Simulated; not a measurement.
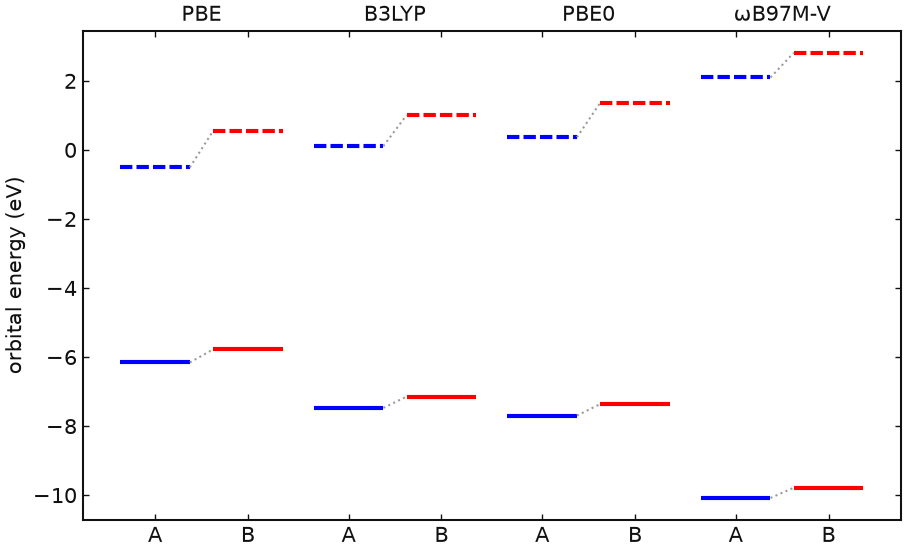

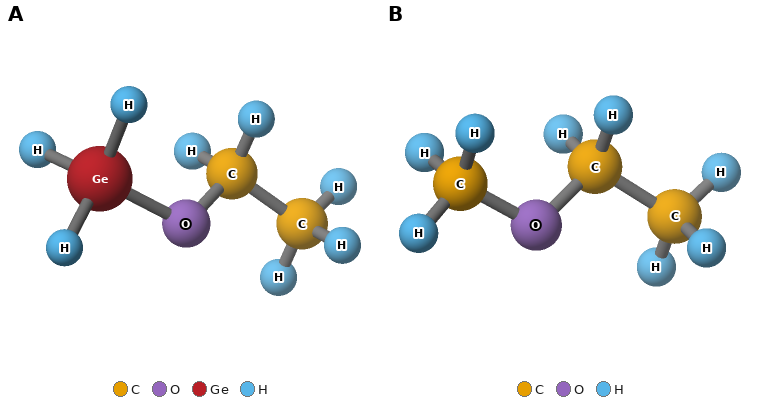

One change: A, C₂H₈GeO (SMILES CC[O][GeH3]), becomes B, C₃H₈O (SMILES CCOC). GeH₃ on O is replaced by CH₃. HOMO (solid) and LUMO (dashed) computed in def2-TZVPP at PBE0-D4/def2-TZVP geometries, both minima by their frequencies, gas phase. Empty levels above zero depend strongly on the basis.

Q: What does the change do to HOMO and LUMO?

A: PBE: the HOMO rises by 0.38 eV, the LUMO rises by 1.06 eV, and the separation goes from 5.65 to 6.33 eV. B3LYP: the HOMO rises by 0.33 eV, the LUMO rises by 0.90 eV, and the separation goes from 7.58 to 8.16 eV. PBE0: the HOMO rises by 0.33 eV, the LUMO rises by 1.00 eV, and the separation goes from 8.06 to 8.73 eV. ωB97M-V: the HOMO rises by 0.30 eV, the LUMO rises by 0.71 eV, and the separation goes from 12.18 to 12.60 eV.

Q: Do the functionals agree on the effect?

A: They agree on the direction for both levels; the HOMO shift lies between 0.30 and 0.38 eV and the LUMO shift between 0.71 and 1.06 eV, while the separations themselves differ by up to 6.5 eV between functionals.

Caveats: one conformer of each flexible molecule.
